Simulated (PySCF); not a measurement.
## Atomic calculation, with input and output: Zn³⁺

System: Zn³⁺, configuration 1s2 2s2 2p6 3s2 3p6 3d9, multiplicity 2.
Method: unrestricted HF, def2-TZVPPD, non-relativistic, point nucleus (PySCF).

Input file:
```python
from pyscf import gto, scf, dft, mp, cc
import basis_set_exchange as bse
mol = gto.M(atom="Zn 0 0 0", charge=3, spin=1, symmetry="D2h",
            basis=gto.basis.parse(bse.get_basis("def2-TZVPPD", elements=["Zn"], fmt="nwchem")))
mf = scf.UHF(mol)
mf.irrep_nelec = {'Ag': (5, 4), 'B1g': (1, 1), 'B2g': (1, 1), 'B3g': (1, 1), 'B1u': (2, 2), 'B2u': (2, 2), 'B3u': (2, 2)}
mf.kernel()
```

The script is an equivalent of what the driver set up; the driver started from orbitals of its own, so the log can be shorter than this script's would be, and it computed the properties (radii, ⟨L²⟩, response) afterwards. It held the occupations shell by shell, which the script's counts by irreducible representation don't always enforce.

Output (extracts):
```
damping factor = 0
level_shift factor = 0
DIIS = <class 'pyscf.scf.diis.CDIIS'>
diis_start_cycle = 1
diis_space = 10
diis_damp = 0
SCF conv_tol = 1e-09
SCF conv_tol_grad = None
number electrons alpha = 14  beta = 13
cycle= 1 E= -1775.54499372184  delta_E= -0.00527  |g|= 0.0274  |ddm|= 0.0241
cycle= 2 E= -1775.54506413393  delta_E= -7.04e-05  |g|= 0.00381  |ddm|= 0.00358
cycle= 3 E= -1775.54506615787  delta_E= -2.02e-06  |g|= 0.000726  |ddm|= 0.00117
cycle= 4 E= -1775.54506627341  delta_E= -1.16e-07  |g|= 0.000302  |ddm|= 0.000302
cycle= 5 E= -1775.54506631442  delta_E= -4.1e-08  |g|= 5.27e-05  |ddm|= 0.000274
cycle= 6 E= -1775.54506631643  delta_E= -2.01e-09  |g|= 7.64e-06  |ddm|= 7.43e-05
cycle= 7 E= -1775.54506631647  delta_E= -3.5e-11  |g|= 1.14e-06  |ddm|= 8.47e-06
converged SCF energy = -1775.54506631647  <S^2> = 0.75100275  2S+1 = 2.0010025
```

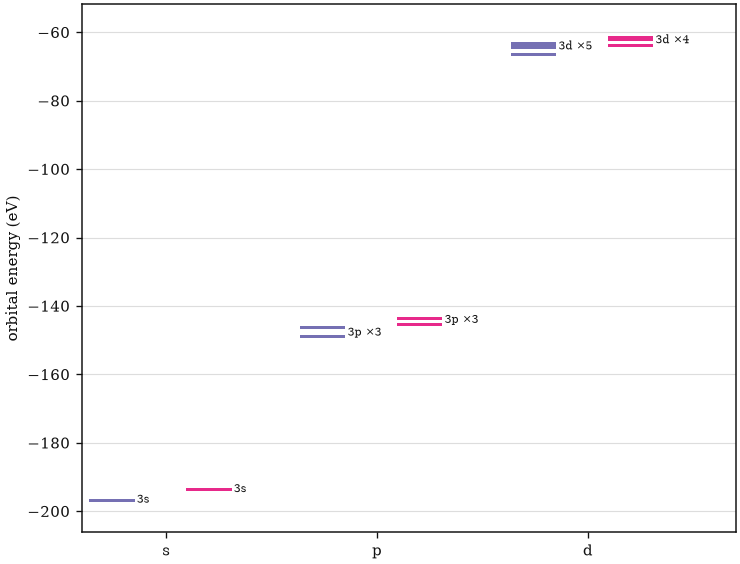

**Figure 1.** Orbital energies of the mean field, from the top down to −196.7 eV, by angular momentum, α spin at the left of each column and β at the right; ×n counts the orbitals under one label. The highest filled orbital is 3d β at −61.3 eV, the lowest empty one d β at −33.6 eV.

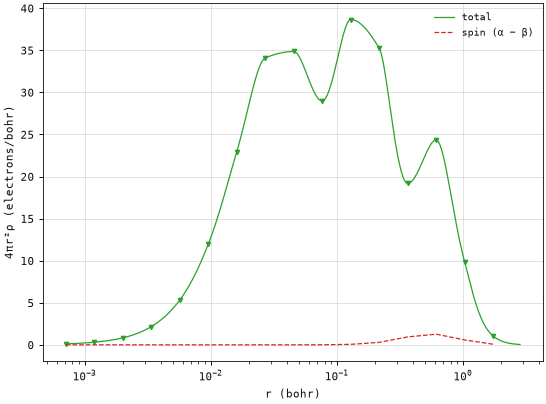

**Figure 2.** Spherically averaged radial density 4πr²ρ of the mean field and its spin part; markers are the stored points, which are sparse, and the line is a monotone interpolation between them. The largest stored value is 38.7 electrons/bohr at r = 0.13 bohr. Root-mean-square radii of the shells: 1s 0.0591, 2p 0.221, 2s 0.248, 3s 0.737, 3p 0.771, 3d 0.908 bohr.

Results in brief:

```
                                             quantity                      value
                                              outcome                  converged
                                         total energy         −1775.5451 hartree
                                       kinetic energy          1775.7309 hartree
−E/T (1 by the virial theorem at the basis-set limit)                     0.9999
                                                 ⟨S²⟩                      0.751
                                                 ⟨L²⟩                       6.01
                                static polarisability                 1.00 bohr³
                                  C₆ of the like pair         2.06 hartree bohr⁶
                                       SCF iterations                          7
                                             hardware  1 CPU thread, shared host
                                             CPU time      5 s (integrals apart)
```
